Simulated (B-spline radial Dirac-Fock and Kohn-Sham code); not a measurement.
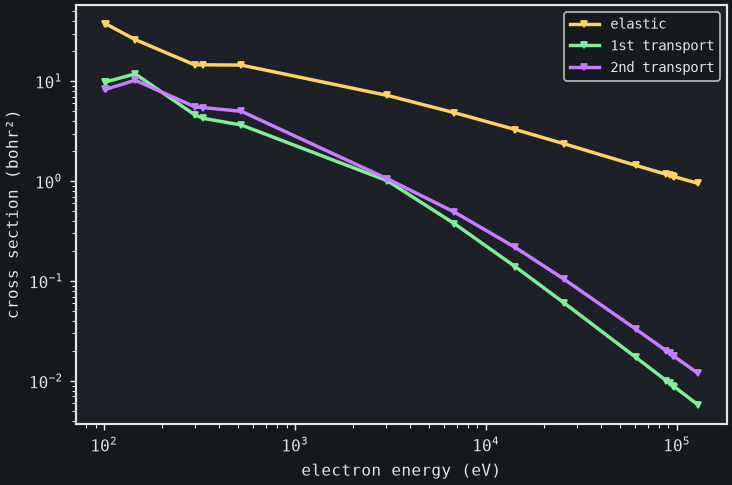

Integrated elastic and transport cross sections for electrons against energy. The figure is for neutral rutherfordium. Method: Dirac partial waves in the static Dirac–Fock field with Furness–McCarthy exchange, no polarisation or absorption (computed with a B-spline radial code).

### What are the elastic and first transport cross sections at 95.5 keV?

1.12 and 0.00891 bohr².
